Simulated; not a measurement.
# Calculations on SiNH7O

### Relaxation

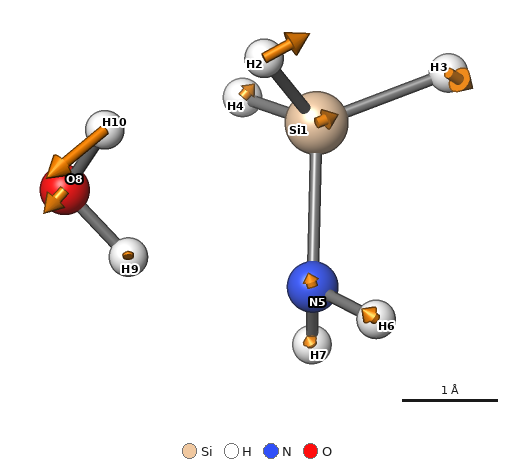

A relaxation of SiNH7O. The starting structure is drawn; orange arrows show the displacements, at their true length. The two geometries are superimposed by the best rigid fit.

A ball-and-stick model, seen at a tilt.

The run was meant to prepare an end point of a later path (reaction) calculation, from a guessed geometry; whether the relaxed structure still is that end point isn't judged here.

These are results of RKS PBE0/6-31G* in the program, not measurements.

Input
```yaml
crystal:
  periodic: [false, false, false]
  atoms:
    - { symbol: Si, position_ang: [0.144431, -0.081332, -0.066103] }
    - { symbol: H, position_ang: [-0.000343, 0.027472, 1.394344] }
    - { symbol: H, position_ang: [1.605708, -0.258272, -0.34532] }
    - { symbol: H, position_ang: [-0.322772, 1.129656, -0.777084] }
    - { symbol: "N", position_ang: [-0.826206, -1.450311, -0.584066] }
    - { symbol: H, position_ang: [-0.471408, -2.367578, -0.341354] }
    - { symbol: H, position_ang: [-1.127079, -1.441859, -1.55013] }
    - { symbol: O, position_ang: [-2.502701, 0.185645, 1.058367] }
    - { symbol: H, position_ang: [-2.314231, -0.603324, 0.518654] }
    - { symbol: H, position_ang: [-1.8312, 0.100702, 1.771292] }
basis:
  gaussian: { orbitals: "6-31G*" }
hamiltonian:
  xc: pbe0
relax:
  f_tol: 0.03
  max_steps: 50
```

Launched with:
```bash
dft run input.yaml --threads 1 --pin off --max-ram 2048MiB --backend cpu --events-out ev --progress --plain --runs-dir out
```

Describe the change and its energy.

The atom that moves furthest after the best rigid fit is H10 (0.86 Å). Largest moves by element: H 0.86 Å, O 0.34 Å, Si 0.27 Å, N 0.16 Å. Near-neighbour distances that change, for instance: O8–H10 0.983 → 0.965 Å, Si1–H2 1.472 → 1.486 Å. Among the angles between lasting bonds that change: H9–O8–H10 101.5° → 103.6°. After 9 accepted moves (13 points after the start) the energy has fallen by 4.31 kcal/mol. Largest force component: 0.86 eV/Å at the start, 0.011 eV/Å at the end. The line search rejected the trial steps at points 3, 8, 10, 12 of the run, counted from 0. The forces were under the threshold at step 9 (counted from 0), but the run went on from there.

### Relaxation

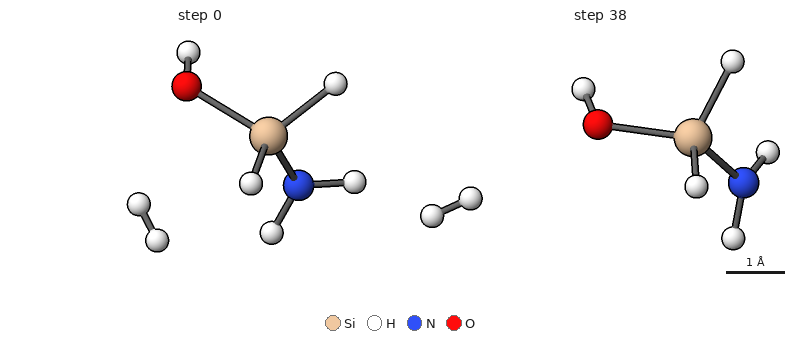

The structure of SiNH$_{7}$O before (left) and after (right) a relaxation, at one scale.

The picture is a ball-and-stick view, seen at a tilt.

The run was meant to prepare an end point of a later path (reaction) calculation, from a guessed geometry; whether the relaxed structure still is that end point isn't judged here.

Method: RKS PBE0/6-31G* in the program. Set-up: no spin polarisation; force threshold 0.03 eV/Å; at most 50 steps.

Question: What changed between the two?

Answer: After 33 accepted moves (38 points after the start) the energy has fallen by 4.64 kcal/mol. Largest force component: 1.3 eV/Å at the start, 0.021 eV/Å at the end. The line search rejected the trial steps at points 4, 12, 26, 28, 34 of the run, counted from 0. The forces were under the threshold at step 14 (counted from 0), but the run went on from there. The largest move after the best rigid fit is that of an H atom, 2.20 Å. Largest moves by element: H 2.20 Å, N 0.79 Å, O 0.69 Å, Si 0.42 Å. Among the contacts that change: H–H 0.709 → 0.745 Å. Bond angles that change, for instance: H–Si–N 116.5° → 109.0°, N–Si–O 112.9° → 117.9°, H–Si–H 109.7° → 113.0°.

Limits of the set-up: the start holds two separate molecules, 2.2 Å apart at their closest, whose relative position is a soft coordinate and is computed without a dispersion correction.

### Path

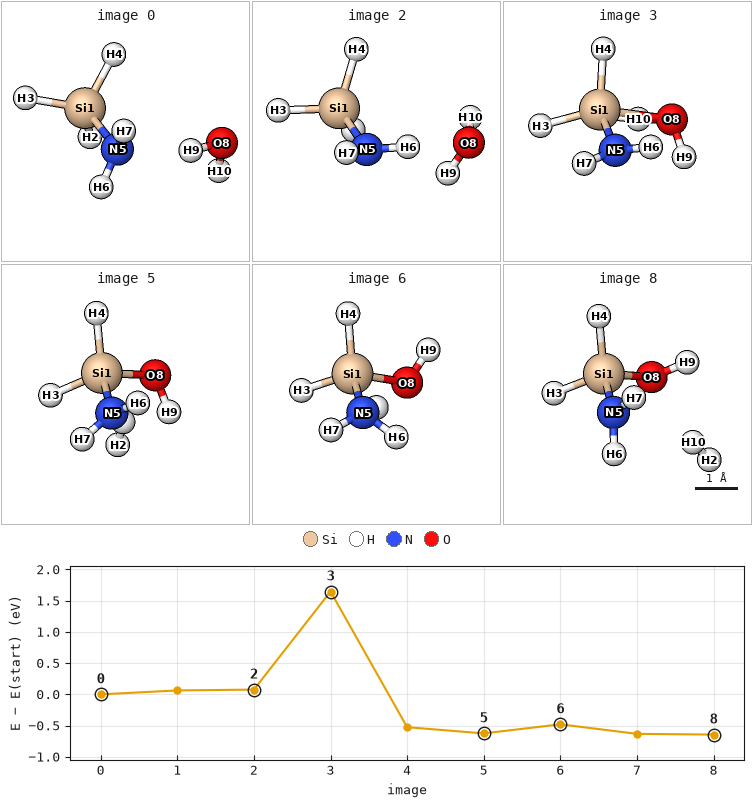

A nudged-elastic-band calculation for SiNH$_{7}$O. Images are numbered from 0 (start) to 8 (end). Style: ball-and-stick. Shown from a free direction.

Theory: RKS PBE0/6-31G* in the program. Settings: 7 movable images; climbing image; force threshold 0.03 eV/Å; iteration limit 60; starting path through a guess of the saddle point.

> Describe the mechanism and the energy profile.

The path has more than one stage, and so few images may leave a stage unresolved. Breaking: O8–H10 (0.96 → 1.22 at the top → 2.55 Å), Si1–H2 (1.49 → 1.78 at the top → 4.73 Å). Forming: H2–H10 (3.27 → 1.04 at the top → 0.75 Å), Si1–O8 (3.45 → 1.90 at the top → 1.67 Å). Forward barrier 1.65 eV, backward barrier 2.29 eV, with image 3 at the top; the reaction energy is −0.64 eV. The profile has 2 maxima (images 3, 6) with a dip at image 5 (−0.63 eV), so the process runs in steps. The band converged in 35 iterations. The largest component of the band force went from 13 to 0.029 eV/Å. The climbing image converged on the top of the path. Its vibrational analysis gives one imaginary mode (1460i cm⁻¹), as a transition state must have.

The run took 6.7 min on 1 thread of Intel(R) Xeon(R) 6975P-C (Granite Rapids), with other jobs on the host, peak memory 0.14 GiB.
